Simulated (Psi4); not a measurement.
# Single-point calculation, with input and output: CH2F2

The run: single-point calculation of CH2F2, SMILES FCF. Method and program: B3LYP/6-311+G**, RKS (Psi4 1.11).

The geometry comes from this level: PBE0-D4/def2-TZVP.

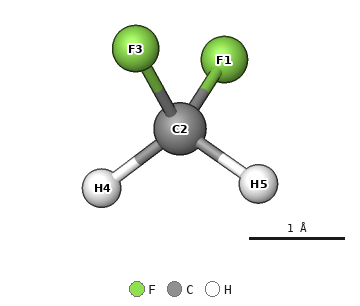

Fig. 1: The input geometry (ball-and-stick view, seen at an oblique angle; atoms are numbered from 1 in the order of the input).

Input (run.py):
```python
import psi4

psi4.set_memory('1600 MB')
psi4.set_num_threads(1)
psi4.set_output_file('output.dat', False)

molecule = psi4.geometry("""
0 1
F     -1.073300     0.191200     0.698300
C      0.010100    -0.016900    -0.082300
F      1.090500    -0.179200     0.713200
H     -0.142700    -0.932900    -0.659500
H      0.165300     0.864200    -0.711100
symmetry c1
""")

psi4.set_options({
    'basis': '6-311+G**',
    'reference': 'rks',
    'scf_type': 'df',
    'guess': 'gwh',
})

energy_value = psi4.energy('b3lyp')
print(f'b3lyp energy: {energy_value:.10f} Eh')
for k, v in sorted(psi4.core.scalar_variables().items()):
    print(f'{k:45s} {v:18.10f}')
```

Hardware: 1 thread of Intel Xeon (Granite Rapids), 64 GiB of memory available, shared host.

Launch command:
```bash
python run.py
```

What the program printed:
```
Psi4 1.11 release

   => Loading Basis Set <=

    Name: 6-311+G**
    Role: ORBITAL
    Keyword: BASIS

         ---------------------------------------------------------
                                   SCF
                              RKS Reference
                        1 Threads,   1525 MiB Core
         ---------------------------------------------------------

  ==> Geometry <==

    Molecular point group: c1
    Full point group: C1

    Geometry (in Angstrom), charge = 0, multiplicity = 1:

       Center              X                  Y                   Z               Mass
    ------------   -----------------  -----------------  -----------------  -----------------
         F           -1.082350704635     0.192047042128     0.228271803451    18.998403162730
         C            0.001049295365    -0.016052957872    -0.552328196549    12.000000000000
         F            1.081449295365    -0.178352957872     0.243171803451    18.998403162730
         H           -0.151750704635    -0.932052957872    -1.129528196549     1.007825032230
         H            0.156249295365     0.865047042128    -1.181128196549     1.007825032230

  Running in c1 symmetry.

  Rotational constants: A =      1.66146  B =      0.35522  C =      0.31074 [cm^-1]
  Rotational constants: A =  49809.34438  B =  10649.09100  C =   9315.63596 [MHz]
  Nuclear repulsion =   77.468210530799951

  Charge       = 0
  Multiplicity = 1
  Electrons    = 26
  Nalpha       = 13
  Nbeta        = 13

  ==> Algorithm <==

  SCF Algorithm Type is DF.
  DIIS enabled.
  MOM disabled.
  Fractional occupation disabled.
  Guess Type is GWH.
  Energy threshold   = 1.00e-06
  Density threshold  = 1.00e-06
  Integral threshold = 1.00e-12

  ==> Primary Basis <==

  Basis Set: 6-311+G**
    Blend: 6-311+G**
    Number of shells: 38
    Number of basis functions: 78
    Number of Cartesian functions: 81
    Spherical Harmonics?: true
    Max angular momentum: 2

  ==> DFT Potential <==

   => LibXC <=

    Version 7.1.2

   => Composite Functional: B3LYP <=

    B3LYP Hyb-GGA Exchange-Correlation Functional

    Deriv               =              1
    GGA                 =           TRUE
    Meta                =          FALSE

    Exchange Hybrid     =           TRUE
    MP2 Hybrid          =          FALSE

   => Exchange Functionals <=

    0.0800   Slater exchange
    0.7200         Becke 88

   => Exact (HF) Exchange <=

    0.2000               HF

   => Correlation Functionals <=

    0.1900   Vosko, Wilk & Nusair (VWN5_RPA)
    0.8100   Lee, Yang & Parr

   => LibXC Density Thresholds  <==

    XC_HYB_GGA_XC_B3LYP:  1.00E-15

   => Molecular Quadrature <=

    Radial Scheme          =       TREUTLER
    Pruning Scheme         =           NONE
    Nuclear Scheme         =       TREUTLER

    Blocking Scheme        =         OCTREE
    BS radius alpha        =              1
    Pruning alpha          =              1
    Radial Points          =             75
    Spherical Points       =            302
    Total Points           =         110147
    Total Blocks           =            886
    Max Points             =            256
    Max Functions          =             78
    Weights Tolerance      =       1.00E-15

   => Loading Basis Set <=

    Name: (6-311+G** AUX)
    Role: JKFIT
    Keyword: DF_BASIS_SCF

  ==> Integral Setup <==

  DFHelper Memory: AOs need 0.019 GiB; user supplied 0.901 GiB.
  SCF_SUBTYPE=INCORE selected. In-core MEM_DF algorithm will be used.
  Using in-core AOs.

  ==> MemDFJK: Density-Fitted J/K Matrices <==

    J tasked:                   Yes
    K tasked:                   Yes
    wK tasked:                   No
    Memory [MiB]:               922
    Algorithm:                 Core
    Schwarz Cutoff:           1E-12
    Mask sparsity (%):       0.7890
    Fitting Condition:        1E-10

   => Auxiliary Basis Set <=

  Basis Set: (6-311+G** AUX)
    Blend: HEAVY-AUG-CC-PVTZ-JKFIT
    Number of shells: 110
    Number of basis functions: 372
    Number of Cartesian functions: 463
    Spherical Harmonics?: true
    Max angular momentum: 4

  Cached 100.0% of DFT collocation blocks in 0.217 [GiB].

  Minimum eigenvalue in the overlap matrix is 3.1319876224E-03.
  Reciprocal condition number of the overlap matrix is 4.4246252628E-04.
    Using symmetric orthogonalization.

  ==> Pre-Iterations <==

  SCF Guess: Generalized Wolfsberg-Helmholtz applied to core Hamiltonian.

   -------------------------------------------------------
    Irrep   Nso     Nmo     Nalpha   Nbeta   Ndocc  Nsocc
   -------------------------------------------------------
     A         78      78      13      13      13       0
   -------------------------------------------------------
    Total      78      78      13      13      13       0
   -------------------------------------------------------

  ==> Iterations <==

                           Total Energy        Delta E     RMS |[F,P]|

   @DF-RKS iter   1:  -229.72572792010359   -2.29726e+02   9.58967e-02 ADIIS/DIIS
   @DF-RKS iter   2:  -211.49639173992543    1.82293e+01   6.64925e-02 ADIIS/DIIS
   @DF-RKS iter   3:  -238.34707608906967   -2.68507e+01   1.54879e-02 ADIIS/DIIS
   @DF-RKS iter   4:  -239.03298826475233   -6.85912e-01   4.12530e-03 ADIIS/DIIS
   @DF-RKS iter   5:  -239.05778716574531   -2.47989e-02   1.68843e-03 ADIIS/DIIS
   @DF-RKS iter   6:  -239.06495791833979   -7.17075e-03   6.97590e-04 ADIIS/DIIS
   @DF-RKS iter   7:  -239.06582877299272   -8.70855e-04   1.07080e-04 ADIIS/DIIS
   @DF-RKS iter   8:  -239.06585338167963   -2.46087e-05   2.20374e-05 DIIS
   @DF-RKS iter   9:  -239.06585388718102   -5.05501e-07   1.42091e-05 DIIS
   @DF-RKS iter  10:  -239.06585423401145   -3.46830e-07   4.95130e-07 DIIS
  Energy and wave function converged.

  ==> Post-Iterations <==

   Electrons on quadrature grid:
      Ntotal   =   25.9999747211 ; deviation = -2.528e-05

    Orbital Energies [Eh]
    ---------------------

    Doubly Occupied:

       1A    -24.699241     2A    -24.699234     3A    -10.342370
       4A     -1.273349     5A     -1.215139     6A     -0.721619
       7A     -0.565938     8A     -0.563191     9A     -0.560770
      10A     -0.440612    11A     -0.430385    12A     -0.419719
      13A     -0.360433

    Virtual:

      14A      0.006264    15A      0.027809    16A      0.034874
      17A      0.038417    18A      0.140833    19A      0.151060
      20A      0.159986    21A      0.174966    22A      0.214789
      23A      0.236986    24A      0.249921    25A      0.276337
      26A      0.279361    27A      0.309392    28A      0.322095
      29A      0.394287    30A      0.450362    31A      0.460949
      32A      0.571666    33A      0.586177    34A      0.616528
      35A      0.900217    36A      1.013529    37A      1.076708
      38A      1.240147    39A      1.305651    40A      1.318766
      41A      1.333374    42A      1.407143    43A      1.414529
      44A      1.480214    45A      1.567712    46A      1.579802
      47A      1.682135    48A      1.765623    49A      1.840608
      50A      1.872609    51A      1.935467    52A      2.085348
      53A      2.357143    54A      2.401459    55A      2.461963
      56A      2.750216    57A      2.925582    58A      3.109267
      59A      3.448291    60A      3.756450    61A      3.767174
      62A      3.795687    63A      3.844476    64A      3.858277
      65A      4.046201    66A      4.155126    67A      4.182482
      68A      4.694938    69A      4.886835    70A      6.241879
      71A      6.255777    72A      6.284157    73A      6.330138
      74A      6.504854    75A      6.703184    76A     23.699560
      77A     66.729212    78A     66.755292

    Final Occupation by Irrep:
              A
    DOCC [    13 ]
    NA   [    13 ]
    NB   [    13 ]

  @DF-RKS Final Energy:  -239.06585423401145

   => Energetics <=

    Nuclear Repulsion Energy =             77.4682105307999507
    One-Electron Energy =                -484.7581972216314057
    Two-Electron Energy =                 190.1424177186383133
    DFT Exchange-Correlation Energy =     -21.9182852618182942
    Empirical Dispersion Energy =           0.0000000000000000
    VV10 Nonlocal Energy =                  0.0000000000000000
    Total Energy =                       -239.0658542340114536

Computation Completed

Properties will be evaluated at   0.000000,   0.000000,   0.000000 [a0]

Properties computed using the SCF density matrix

 Multipole Moments:

 ------------------------------------------------------------------------------------
     Multipole            Electronic (a.u.)      Nuclear  (a.u.)        Total (a.u.)
 ------------------------------------------------------------------------------------

 L = 1.  Multiply by 2.5417464519 to convert [e a0] to [Debye]
 Dipole X            :         -0.0035225            0.0050676            0.0015451
 Dipole Y            :          0.0518644           -0.0757344           -0.0238699
 Dipole Z            :          1.7902711           -2.6109082           -0.8206371
 Magnitude           :                                                    0.8209856

 ------------------------------------------------------------------------------------

	total time  =          3 seconds =       0.05 minutes
```

Standard output:
```
b3lyp energy: -239.0658542340 Eh
CURRENT ENERGY                                   -239.0658542340
CURRENT REFERENCE ENERGY                         -239.0658542340
DD SOLVATION ENERGY                                 0.0000000000
DFT FUNCTIONAL TOTAL ENERGY                      -239.0658542340
DFT TOTAL ENERGY                                 -239.0658542340
DFT VV10 ENERGY                                     0.0000000000
DFT XC ENERGY                                     -21.9182852618
GRID ELECTRONS ALPHA                               12.9999873606
GRID ELECTRONS BETA                                12.9999873606
GRID ELECTRONS TOTAL                               25.9999747211
NUCLEAR REPULSION ENERGY                           77.4682105308
ONE-ELECTRON ENERGY                              -484.7581972216
PCM POLARIZATION ENERGY                             0.0000000000
PE ENERGY                                           0.0000000000
SCF ITERATION ENERGY                             -239.0658542340
SCF ITERATIONS                                     10.0000000000
SCF TOTAL ENERGY                                 -239.0658542340
TWO-ELECTRON ENERGY                               190.1424177186
XC GRID RADIAL POINTS                              75.0000000000
XC GRID SPHERICAL POINTS                          302.0000000000
XC GRID TOTAL POINTS                           110147.0000000000
```

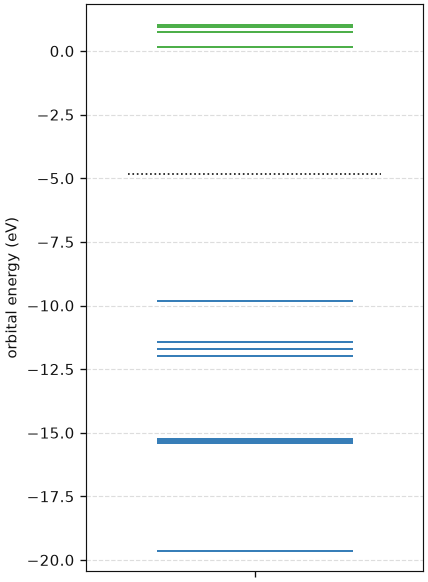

Fig. 2: Orbital energies near the frontier; the dotted line parts filled from empty levels, and levels within 0.02 eV of each other stand side by side. Highest filled −9.81 eV, lowest empty 0.17 eV, 9.98 eV apart.

Results in brief:

```csv
quantity,value
outcome,converged
total energy,−239.065854 hartree
basis functions,78
HOMO,−9.81 eV
LUMO,0.17 eV
dipole moment,2.09 D
wall time,3.9 s
peak memory,0.44 GiB
```
